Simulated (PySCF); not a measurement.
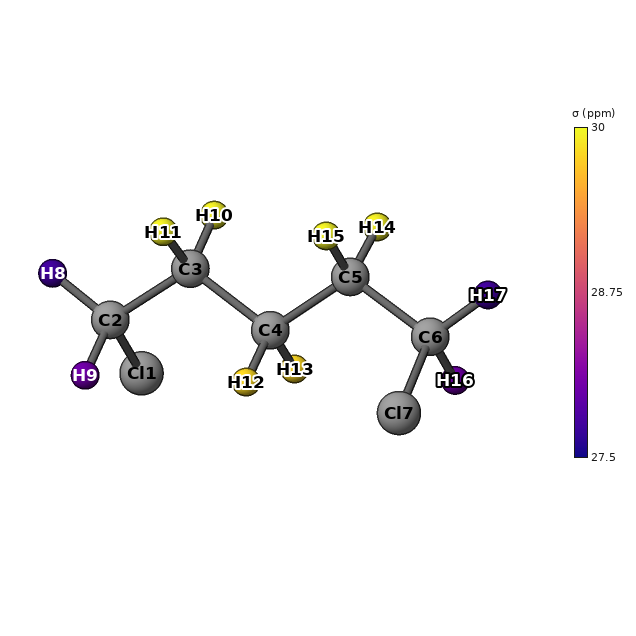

Atoms are coloured by their isotropic NMR shieldings (H only, the others grey). Computed geometry: PBE0-D3(BJ)/def2-SVP optimisation. No frequency run is at hand to confirm it as a minimum. Method: GIAO CAM-B3LYP/pcSseg-1 NMR shielding, non-relativistic, gas phase (PySCF 2.14.0).

List the isotropic NMR shieldings of the H atoms.

```json
{"atom": "H8", "σ (ppm)": "27.76"}
{"atom": "H9", "σ (ppm)": "28.04"}
{"atom": "H10", "σ (ppm)": "29.95"}
{"atom": "H11", "σ (ppm)": "29.94"}
{"atom": "H12", "σ (ppm)": "29.80"}
{"atom": "H13", "σ (ppm)": "29.80"}
{"atom": "H14", "σ (ppm)": "29.94"}
{"atom": "H15", "σ (ppm)": "29.95"}
{"atom": "H16", "σ (ppm)": "28.04"}
{"atom": "H17", "σ (ppm)": "27.75"}
```

The CAM-B3LYP/pcSseg-1 NMR shielding run behind this (17 atoms in its input) took 36 s (wall time) on one thread (processor not recorded).
